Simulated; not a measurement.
```sh
dft run in.yaml --threads 2 --pin off --events-out ev --progress --plain --max-ram 4352MiB
```

```yaml
crystal:
  periodic: [false, false, false]
  atoms:
    - {symbol: C, position_ang: [0.410185, -0.239698, 1.107087]}
    - {symbol: Si, position_ang: [-0.170252, 0.532321, -0.384405]}
    - {symbol: F, position_ang: [1.054137, -1.468487, 0.960145]}
    - {symbol: H, position_ang: [-1.106842, 1.660397, -0.098171]}
    - {symbol: H, position_ang: [-0.490892, -0.042874, -1.756769]}
basis:
  gaussian: {orbitals: "def2-TZVPPD.json"}
total_charge: -1
hamiltonian: {xc: {name: wB97M-V}}
```

Work out the structure from the coordinates.

It has 5 atoms: 1 carbon, 2 hydrogen, 1 fluorine and 1 silicon (CH₂FSi⁻). The point group is C1. Coordination, clear cases only: 1 C bent.

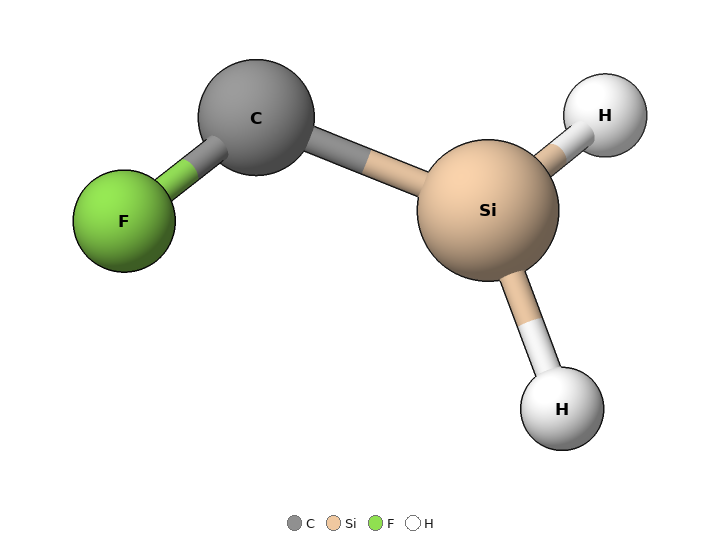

The wB97M-V/def2-TZVPPD run behind this (5 atoms in its input) took 6 s of wall time on 2 threads of Arm Neoverse V2. The host was shared with other jobs. The program was a development build.
